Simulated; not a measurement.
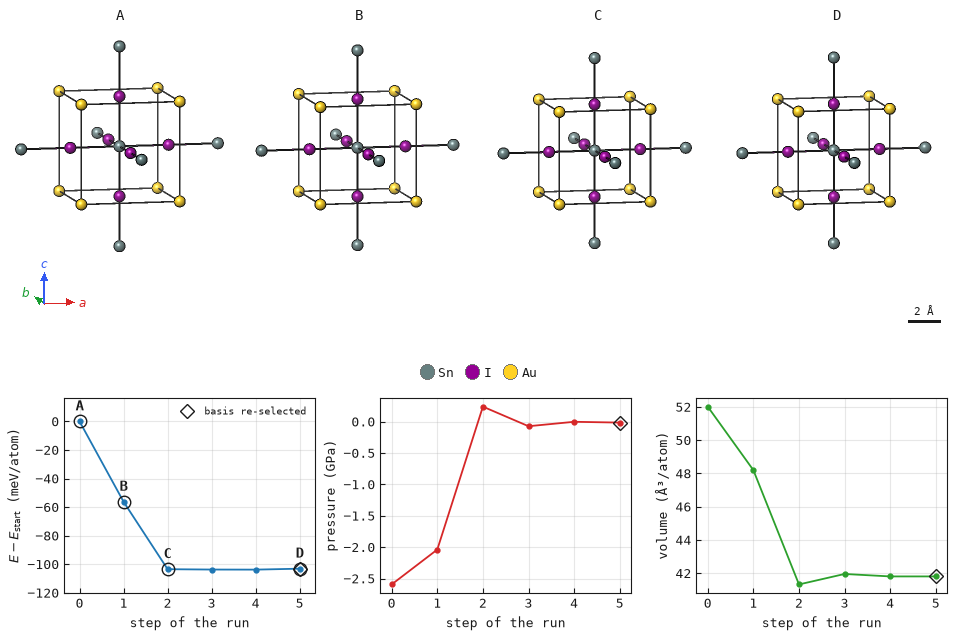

Frames of a relaxation of solid SnAuI3 (a generated structure, set up in Pm-3m), marked on the history of the run. The picture is a ball-and-stick view of the cell of the calculation, seen slightly off an axis.

The start is a swapped structure.

These are results of DFT, PAW plane waves, r2SCAN, not measurements. Set-up: plane-wave cutoff 500 eV; k-point mesh 6 × 6 × 6; occupations fermi dirac; smearing width 0.1 eV; no spin polarisation; cell and atoms relaxed; at most 80 steps.

> What happens along the run?

No atom moves by more than 0.005 Å relative to the cell. The drawn cell changes as follows: a = b = c 6.383 → 5.935 Å (−7.0 %); the volume changes by −19.6 %. Among the contacts that change: I–Sn 3.192 → 2.967 Å. The space group stays Pm-3m (No. 221). The energy falls by 103 meV per atom in 4 accepted moves (5 points after the start). All forces vanish by symmetry, so only the cell relaxes. Pressure: −2.59 GPa at the start and −0.01 GPa at the end. At 1 point the geometry stayed and the basis and grid were re-selected for the new cell (energy shift of 0.7 meV per atom at most each time). The run took of the order of 5 core-minutes on a shared host. Energy changes below include the shifts from bases selected anew. From step 0 to 1: volume −7.3 %, energy −56.2 meV per atom. From step 1 to 2: volume −14.3 %, energy −47.2 meV per atom. From step 2 to 5: volume +1.2 %, energy +0.4 meV per atom.
